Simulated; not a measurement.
**C$_{6}$H$_{4}$CoO$_{8}$ (charge −2, doublet): density, localisation and related maps**

Input

```
crystal:
  periodic: [false, false, false]
  atoms:
    - {symbol: Co, position_ang: [0.002620, 0.002857, -0.001329]}
    - {symbol: O, position_ang: [0.637420, 1.166356, 1.377538]}
    - {symbol: C, position_ang: [1.531414, 0.857197, 2.250270]}
    - {symbol: O, position_ang: [1.969060, 1.617376, 3.119141]}
    - {symbol: C, position_ang: [2.056851, -0.590941, 2.166230]}
    - {symbol: C, position_ang: [2.570892, -0.942726, 0.764461]}
    - {symbol: O, position_ang: [3.728344, -1.333425, 0.601986]}
    - {symbol: O, position_ang: [1.702050, -0.808737, -0.185646]}
    - {symbol: H, position_ang: [1.202561, -1.260647, 2.384242]}
    - {symbol: H, position_ang: [2.848432, -0.746530, 2.913305]}
    - {symbol: O, position_ang: [-1.696426, 0.814670, 0.183335]}
    - {symbol: C, position_ang: [-2.569049, 0.944004, -0.764023]}
    - {symbol: O, position_ang: [-3.726169, 1.334402, -0.598372]}
    - {symbol: C, position_ang: [-2.060515, 0.588482, -2.166816]}
    - {symbol: C, position_ang: [-1.530912, -0.858206, -2.248768]}
    - {symbol: O, position_ang: [-1.968918, -1.621764, -3.114457]}
    - {symbol: O, position_ang: [-0.631999, -1.161922, -1.379248]}
    - {symbol: H, position_ang: [-1.209391, 1.260243, -2.391288]}
    - {symbol: H, position_ang: [-2.856286, 0.739320, -2.910559]}
basis:
  gaussian: {orbitals: def2-TZVP, fitting: {mean_field: def2-universal-jkfit}, initial_orbitals: start.molden}
total_charge: -2
magnetization: {spin_polarized: true, initial_magnetization: 1}
hamiltonian: {xc: pbe0, dispersion: d4}
scf: {omitted_lower_state_checks: [starts]}
output: {forces: true, orbitals: {seedname: orbitals}}
```

Command:

```sh
dft run in.yaml --threads 2 --pin off --events-out ev --progress --plain --max-ram 32768MiB --backend cuda --devices 0, --max-vram 18GiB
```

Geometry: r2SCAN-D4/def2-SVP; ⟨S²⟩ = 0.89, above the pure value of 0.75; the highest occupied orbital lies above zero, a sign that basis and functional describe the outermost electron poorly; not at a stationary point (largest force 0.7 eV/Å).

Computed with UKS PBE0-D4/def2-TZVP.

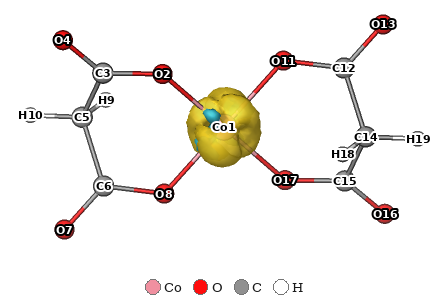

Figure 1. Isosurfaces of the spin density (α minus β) at +0.1 (yellow) and −0.1 e/Å³ (cyan), seen at a tilt.

> Describe the spin distribution.

The unpaired spin (1 electron) lies mostly on Co1 (about 1.0), in electrons by Hirshfeld's partition.

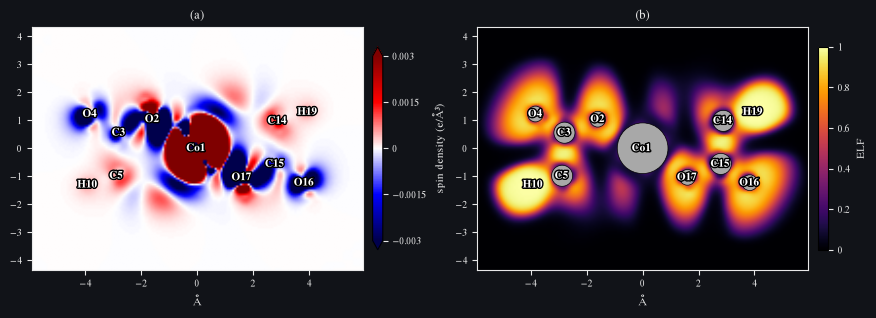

Figure 2. (a) spin density; (b) electron localisation function on the plane of atoms C14, C15 and O17. Grey discs cover the atomic cores in the ELF map.

> Describe what can be read from this map.

Atoms in the plane: Co, O, C and H.
C–O (1.23 Å): the ELF peaks at about 0.85 between the atoms (a polar covalent bond).
C–C (1.54 Å): the ELF peaks at about 0.95 between the atoms; a covalent bond.
Co–O (1.91 Å): the ELF peaks at about 0.90 in the valence shell of O, 0.6 Å from its nucleus, and is about 0.15 at the midpoint.
C–H (1.10 Å): the ELF climbs to about 1 towards the hydrogen, as it does in any bond to H: an ordinary covalent bond to hydrogen.
C–O (1.29 Å): the ELF peaks at about 0.85 between the atoms, as expected for a short, strongly polar bond.
The ELF also peaks beside O16 and O4, away from the bonds: non-bonding electrons, paired or unpaired.

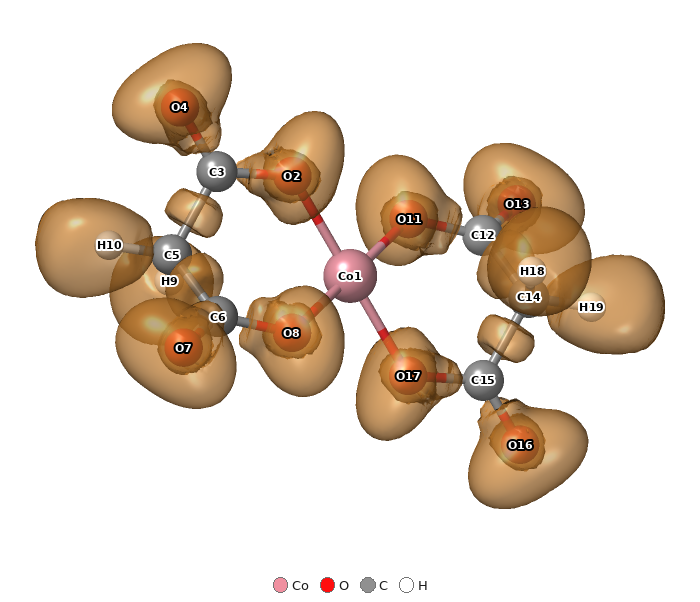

Figure 3. Isosurface of the ELF at 0.75 (orange), seen at a tilt. Core shells and regions of very low density are left out.

> Where are the electrons localised?

The surface consists of four regions between bonded C–C atoms (shared pairs), four regions around hydrogen nuclei and eight regions on O in which the atom's valence shell and bonds are merged. Profiles from the grid: C–C (1.53 Å): the ELF peaks at about 0.95 between the atoms: localised, covalent bonding.

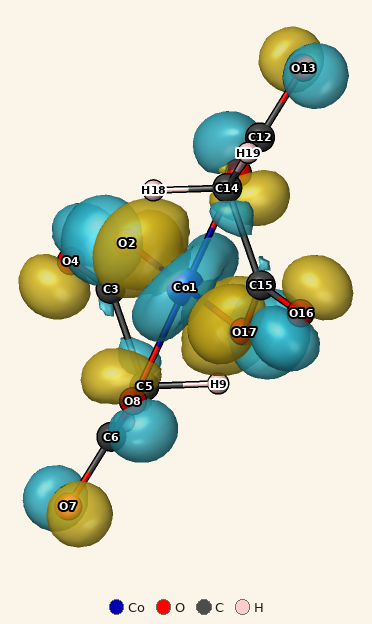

Figure 4. The HOMO (β) at ±0.08 Å⁻³ᐟ² (yellow and cyan are the two phases), seen at an oblique angle.

> What is the character of this orbital?

It lies mainly on Co1 (about 70 %); it is gerade (even under inversion). Its energy is 0.47 eV.

Timing: the PBE0-D4/def2-TZVP single point behind this (19 atoms in its input) needed 12 s (wall time) on one NVIDIA H100 GPU, with 2 threads of AMD EPYC 7R13. The host and GPU were shared with other jobs. The program was a development build.
